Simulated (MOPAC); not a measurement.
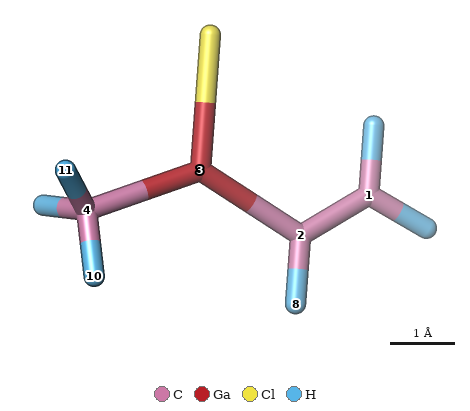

Fig. 1: The input geometry (stick view, seen at a tilt; atoms are numbered from 1 in the order of the input). Sticks mark near contacts.

# Property calculation, with input and output: C$_{3}$H$_{6}$ClGa

The run: property calculation of C$_{3}$H$_{6}$ClGa. Method and program: MNDO, closed shell (MOPAC 23.2.5).

The geometry was optimised with MNDO.

The input (input.mop):
```
MNDO PI 1SCF SUPER ENPART AUX(PRECISION=9) THREADS=1
C3H6ClGa

C     -1.773472 1     0.796846 1    -1.482271 1
C     -1.216051 1    -0.136483 1    -0.723230 1
Ga     0.493517 1     0.234957 1     0.167564 1
C      1.574891 1    -0.898054 1     1.421544 1
Cl     1.384078 1     2.145633 1    -0.208068 1
H     -1.348253 1     1.786288 1    -1.651445 1
H     -2.724346 1     0.634391 1    -2.003582 1
H     -1.639265 1    -1.117448 1    -0.551526 1
H      1.364235 1    -0.530327 1     2.432299 1
H      1.233419 1    -1.930053 1     1.294135 1
H      2.637389 1    -0.797935 1     1.175007 1
```

Hardware: 1 thread of Arm Neoverse N1, 98 GiB of memory available, shared host.

Run as:
```bash
mopac input.mop
```

The program's output:
```
MOPAC v23.2.5
MNDO CALCULATION RESULTS

 *  MNDO       - The MNDO Hamiltonian to be used
 *  1SCF       - DO 1 SCF AND THEN STOP
 *  THREADS=1  - MULTI-THREADING NOT USED
 *  AUX        - OUTPUT AUXILIARY INFORMATION
 *  ENPART     - ENERGY TO BE PARTITIONED INTO COMPONENTS
 *  SUPER      - PRINT SUPERDELOCALIZABILITIES
 *  PI         - BONDS MATRIX, SPLIT INTO SIGMA-PI-DELL COMPONENTS, TO BE PRINTED
MNDO PI 1SCF SUPER ENPART AUX(PRECISION=9) THREADS=1
 C3H6ClGa

   ATOM   CHEMICAL          X               Y               Z
  NUMBER   SYMBOL      (ANGSTROMS)     (ANGSTROMS)     (ANGSTROMS)

     1       C         -1.77347200  *   0.79684600  *  -1.48227100  *
     2       C         -1.21605100  *  -0.13648300  *  -0.72323000  *
     3      Ga          0.49351700  *   0.23495700  *   0.16756400  *
     4       C          1.57489100  *  -0.89805400  *   1.42154400  *
     5      Cl          1.38407800  *   2.14563300  *  -0.20806800  *
     6       H         -1.34825300  *   1.78628800  *  -1.65144500  *
     7       H         -2.72434600  *   0.63439100  *  -2.00358200  *
     8       H         -1.63926500  *  -1.11744800  *  -0.55152600  *
     9       H          1.36423500  *  -0.53032700  *   2.43229900  *
    10       H          1.23341900  *  -1.93005300  *   1.29413500  *
    11       H          2.63738900  *  -0.79793500  *   1.17500700  *

          CARTESIAN COORDINATES

    NO.       ATOM           X           Y           Z

     1         C         -1.7735      0.7968     -1.4823
     2         C         -1.2161     -0.1365     -0.7232
     3        Ga          0.4935      0.2350      0.1676
     4         C          1.5749     -0.8981      1.4215
     5        Cl          1.3841      2.1456     -0.2081
     6         H         -1.3483      1.7863     -1.6514
     7         H         -2.7243      0.6344     -2.0036
     8         H         -1.6393     -1.1174     -0.5515
     9         H          1.3642     -0.5303      2.4323
    10         H          1.2334     -1.9301      1.2941
    11         H          2.6374     -0.7979      1.1750

           Empirical Formula: C3 H6 Ga Cl  =    11 atoms

      MOLECULAR POINT GROUP   :   C1

      RHF CALCULATION, NO. OF DOUBLY OCCUPIED LEVELS = 14

 -------------------------------------------------------------------------------
 MNDO PI 1SCF SUPER ENPART AUX(PRECISION=9) THREADS=1
 C3H6ClGa

     1SCF WAS SPECIFIED, SO BFGS WAS NOT USED
     SCF FIELD WAS ACHIEVED

                              MNDO CALCULATION

          FINAL HEAT OF FORMATION =         13.06473 KCAL/MOL =      54.66283 KJ/MOL

          COSMO AREA              =        144.54 SQUARE ANGSTROMS
          COSMO VOLUME            =        134.43 CUBIC ANGSTROMS

          IONIZATION POTENTIAL    =         10.100187 EV
          HOMO LUMO ENERGIES (EV) =        -10.100 -2.073
          NO. OF FILLED LEVELS    =         14
          MOLECULAR WEIGHT        =        147.2684         POINT GROUP:  C1

          MOLECULAR DIMENSIONS (Angstroms)

            Atom       Atom       Distance
            H    11    H     7     6.39556
            H    10   Cl     5     4.06697
            H     9    H    11     1.68333

          SCF CALCULATIONS        =          1

          WALL-CLOCK TIME         =      0.016 SECONDS
          COMPUTATION TIME        =      0.016 SECONDS

   ATOM   CHEMICAL          X               Y               Z
  NUMBER   SYMBOL      (ANGSTROMS)     (ANGSTROMS)     (ANGSTROMS)

     1       C         -1.77347200  *   0.79684600  *  -1.48227100  *
     2       C         -1.21605100  *  -0.13648300  *  -0.72323000  *
     3      Ga          0.49351700  *   0.23495700  *   0.16756400  *
     4       C          1.57489100  *  -0.89805400  *   1.42154400  *
     5      Cl          1.38407800  *   2.14563300  *  -0.20806800  *
     6       H         -1.34825300  *   1.78628800  *  -1.65144500  *
     7       H         -2.72434600  *   0.63439100  *  -2.00358200  *
     8       H         -1.63926500  *  -1.11744800  *  -0.55152600  *
     9       H          1.36423500  *  -0.53032700  *   2.43229900  *
    10       H          1.23341900  *  -1.93005300  *   1.29413500  *
    11       H          2.63738900  *  -0.79793500  *   1.17500700  *

                             CARTESIAN COORDINATES

   1    C       -1.773472000     0.796846000    -1.482271000
   2    C       -1.216051000    -0.136483000    -0.723230000
   3   Ga        0.493517000     0.234957000     0.167564000
   4    C        1.574891000    -0.898054000     1.421544000
   5   Cl        1.384078000     2.145633000    -0.208068000
   6    H       -1.348253000     1.786288000    -1.651445000
   7    H       -2.724346000     0.634391000    -2.003582000
   8    H       -1.639265000    -1.117448000    -0.551526000
   9    H        1.364235000    -0.530327000     2.432299000
  10    H        1.233419000    -1.930053000     1.294135000
  11    H        2.637389000    -0.797935000     1.175007000

           Empirical Formula: C3 H6 Ga Cl  =    11 atoms

      MOLECULAR POINT GROUP   :   C1

                  EIGENVALUES
 -35.73104 -30.45193 -23.40226 -21.94474 -15.70780 -14.79043 -14.37478 -14.28766
 -13.27198 -12.47956 -12.06451 -11.03409 -10.48802 -10.10019  -2.07280   0.16462
   1.22859   1.48368   1.88257   4.07565   4.17417   4.22956   4.81353   5.39718
   5.45759   6.45696

           SUPERDELOCALIZABILITIES

 Mulliken electronegativity:        6.086496
 Parr & Pople absolute hardness:    4.013692
 Schuurmann MO shift alpha:        -6.086496

 Ehomo:                           -10.100187
 Elumo:                            -2.072804

  a   n        Dn(r)        De(r)   q(r) - Z(r)

  C   1    -0.413132    -0.473718    -4.008070
  C   2    -0.423396    -0.593259    -4.289644
 Ga   3    -0.943749    -0.371314    -2.273893
  C   4    -0.434966    -0.500909    -4.103276
 Cl   5    -0.084564    -1.013367    -7.493725

 Total:    -2.299807    -2.952566

  a   n        piS(r)

  C   1    -0.205315
  C   2    -0.228931
 Ga   3    -0.251543
  C   4    -0.215837
 Cl   5    -0.067561

 Total:    -0.969186

  a   n       homo-1         homo         lumo       lumo+1

  C   1    46.192153     1.804890     0.336988    20.593134
  C   2    50.945210    19.518940    10.525096     8.169353
 Ga   3     0.988861    31.391228    67.028685    67.721940
  C   4     0.033901    28.713469    14.105025     0.002372
 Cl   5     1.779016     4.098456     6.652707     2.301196

              NET ATOMIC CHARGES AND DIPOLE CONTRIBUTIONS

  ATOM NO.   TYPE          CHARGE      No. of ELECS.   s-Pop       p-Pop
    1          C          -0.008071        4.0081     1.22930     2.77877
    2          C          -0.289639        4.2896     1.25637     3.03327
    3         Ga           0.726094        2.2739     0.74174     1.53217
    4          C          -0.103271        4.1033     1.22439     2.87888
    5         Cl          -0.493720        7.4937     1.97541     5.51831
    6          H           0.048272        0.9517     0.95173
    7          H           0.044318        0.9557     0.95568
    8          H           0.049479        0.9505     0.95052
    9          H           0.008978        0.9910     0.99102
   10          H           0.002461        0.9975     0.99754
   11          H           0.015099        0.9849     0.98490
 DIPOLE           X         Y         Z       TOTAL
 POINT-CHG.    -1.599    -3.484     0.701     3.897
 HYBRID        -0.151     0.369    -0.261     0.477
 SUM           -1.750    -3.115     0.440     3.600

          ATOMIC ORBITAL ELECTRON POPULATIONS

     Atom    s        px        py        pz
    1  C   1.22930   0.92454   0.92781   0.92643
    2  C   1.25637   1.05583   0.95515   1.02229
    3 Ga   0.74174   0.62707   0.51103   0.39407
    4  C   1.22439   0.96043   0.94966   0.96879
    5 Cl   1.97541   1.90215   1.67043   1.94574
    6  H   0.95173
    7  H   0.95568
    8  H   0.95052
    9  H   0.99102
   10  H   0.99754
   11  H   0.98490

          SIGMA-PI BOND-ORDER MATRIX

                 S-SIGMA    P-SIGMA      P-PI     S-SIGMA    P-SIGMA      P-PI
                  C  1       C  1       C  1       C  2       C  2       C  2
------------------------------------------------------------------------------
 S-SIGMA  C  1   0.945854
 P-SIGMA  C  1   0.000000   1.948386
   P-PI   C  1   0.000000   0.000000   1.033525
 S-SIGMA  C  2   0.095182   0.250575   0.000079   0.926145
 P-SIGMA  C  2   0.262940   0.360758   0.000041   0.000000   1.939057
   P-PI   C  2   0.002031   0.000055   0.994589   0.000000   0.000000   1.043127
 S-SIGMA Ga  3   0.004005   0.006301   0.004186   0.106122   0.253843   0.001047
 P-SIGMA Ga  3   0.000124   0.000431   0.002126   0.177348   0.367959   0.000203
   P-PI  Ga  3   0.002247   0.001131   0.026510   0.000001   0.000231   0.036743
 S-SIGMA  C  4   0.000046   0.000727   0.000033   0.000063   0.000292   0.000087
 P-SIGMA  C  4   0.000096   0.002172   0.000112   0.000000   0.000007   0.000724
   P-PI   C  4   0.000024   0.000217   0.000119   0.000085   0.000107   0.000239
 S-SIGMA Cl  5   0.000104   0.000000   0.000036   0.000092   0.000244   0.000048
 P-SIGMA Cl  5   0.000833   0.000077   0.000107   0.000002   0.000007   0.000097
   P-PI  Cl  5   0.000632   0.000005   0.002090   0.002785   0.004637   0.002773
 S-SIGMA  H  6   0.300343   0.654702   0.000912   0.006359   0.004384   0.000072
 S-SIGMA  H  7   0.275127   0.667692   0.000544   0.003720   0.003372   0.001565
 S-SIGMA  H  8   0.002089   0.003437   0.001717   0.283429   0.679582   0.002471
 S-SIGMA  H  9   0.000006   0.000059   0.000199   0.000024   0.000029   0.000139
 S-SIGMA  H 10   0.000005   0.000005   0.000023   0.000132   0.000249   0.000133
 S-SIGMA  H 11   0.000020   0.000042   0.000101   0.000147   0.000377   0.000111

                 S-SIGMA    P-SIGMA      P-PI     S-SIGMA    P-SIGMA      P-PI
                 Ga  3      Ga  3      Ga  3       C  4       C  4       C  4
------------------------------------------------------------------------------
 S-SIGMA Ga  3   0.892805
 P-SIGMA Ga  3   0.000000   1.690274
   P-PI  Ga  3   0.000000   0.000000   0.255039
 S-SIGMA  C  4   0.091371   0.133462   0.000075   0.949074
 P-SIGMA  C  4   0.295109   0.442520   0.000068   0.000000   2.955610
   P-PI   C  4   0.000707   0.000090   0.021986   0.000000   0.000000   0.030517
 S-SIGMA Cl  5   0.015106   0.023190   0.000016   0.000176   0.000470   0.000026
 P-SIGMA Cl  5   0.091513   0.532946   0.000197   0.000213   0.000249   0.000178
   P-PI  Cl  5   0.000128   0.000013   0.132174   0.001449   0.004561   0.003811
 S-SIGMA  H  6   0.000670   0.000119   0.001918   0.000078   0.000372   0.000008
 S-SIGMA  H  7   0.018464   0.006665   0.000470   0.000508   0.001151   0.000168
 S-SIGMA  H  8   0.001965   0.002246   0.003884   0.000129   0.000655   0.000335
 S-SIGMA  H  9   0.000375   0.000013   0.012988   0.237905   0.735951   0.001013
 S-SIGMA  H 10   0.001837   0.000193   0.005713   0.241320   0.735798   0.000739
 S-SIGMA  H 11   0.000058   0.000627   0.008689   0.241141   0.735595   0.000664

                 S-SIGMA    P-SIGMA      P-PI     S-SIGMA    S-SIGMA    S-SIGMA
                 Cl  5      Cl  5      Cl  5       H  6       H  7       H  8
------------------------------------------------------------------------------
 S-SIGMA Cl  5   0.039728
 P-SIGMA Cl  5   0.000000   0.630021
   P-PI  Cl  5   0.000000   0.000000   0.157295
 S-SIGMA  H  6   0.000025   0.000021   0.000733   0.997670
 S-SIGMA  H  7   0.000067   0.000058   0.000023   0.015402   0.998036
 S-SIGMA  H  8   0.000030   0.001026   0.000028   0.011534   0.002991   0.997552
 S-SIGMA  H  9   0.000000   0.000103   0.000504   0.000000   0.000015   0.000000
 S-SIGMA  H 10   0.000070   0.001884   0.000238   0.000011   0.000001   0.000004
 S-SIGMA  H 11   0.000027   0.000511   0.000712   0.000006   0.000032   0.000000

                 S-SIGMA    S-SIGMA    S-SIGMA
                  H  9       H 10       H 11
------------------------------------------
 S-SIGMA  H  9   0.999919
 S-SIGMA  H 10   0.005661   0.999994
 S-SIGMA  H 11   0.004935   0.005979   0.999772

            For more detail of energy partitioning, add keyword 'LARGE'

                    Total contribution from hydrogen bonds:         0.000 disp.:    0.000 Tot:     0.000 kcal/mol

***  SUMMARY OF ENERGY PARTITION  ***
 ---------------------------------------
     ONE-CENTER TERMS

 ELECTRON-NUCLEAR  (ONE-ELECTRON)        -1291.7920 EV
 ELECTRON-ELECTRON (TWO-ELECTRON)          538.4232 EV

 TOTAL OF ONE-CENTER TERMS                -753.3688 EV
 ---------------------------------------
     TWO-CENTER TERMS

 RESONANCE ENERGY                         -113.1399 EV
 EXCHANGE ENERGY                           -53.5130 EV

 EXCHANGE + RESONANCE ENERGY:             -166.6529 EV

 ELECTRON-ELECTRON REPULSION              1522.9376 EV
 ELECTRON-NUCLEAR ATTRACTION             -3091.0218 EV
 NUCLEAR-NUCLEAR REPULSION                1606.3426 EV

 TOTAL ELECTROSTATIC INTERACTION            38.2585 EV

 GRAND TOTAL OF TWO-CENTER TERMS          -128.3944 EV
 ---------------------------------------
 ETOT (EONE + ETWO)                       -881.7632 EV

 *                    *
 * JOB ENDED NORMALLY *
 *                    *

 TOTAL JOB TIME:             0.02 SECONDS

 == MOPAC DONE ==
```

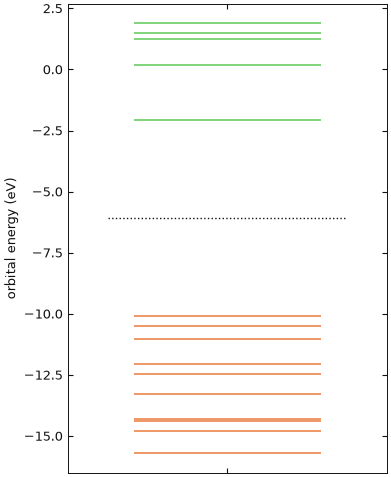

Fig. 2: Orbital energies near the frontier; the dotted line parts filled from empty levels, and levels within 0.02 eV of each other stand side by side. Highest filled −10.10 eV, lowest empty −2.07 eV, 8.03 eV apart.

Summary:

- outcome: converged
- heat of formation: 13.06 kcal/mol
- basis functions: 26
- HOMO: −10.10 eV
- LUMO: −2.07 eV
- dipole moment: 3.60 D
- peak memory: 0.11 GiB

Remarks:

MOPAC's energies along a path are heats of formation.
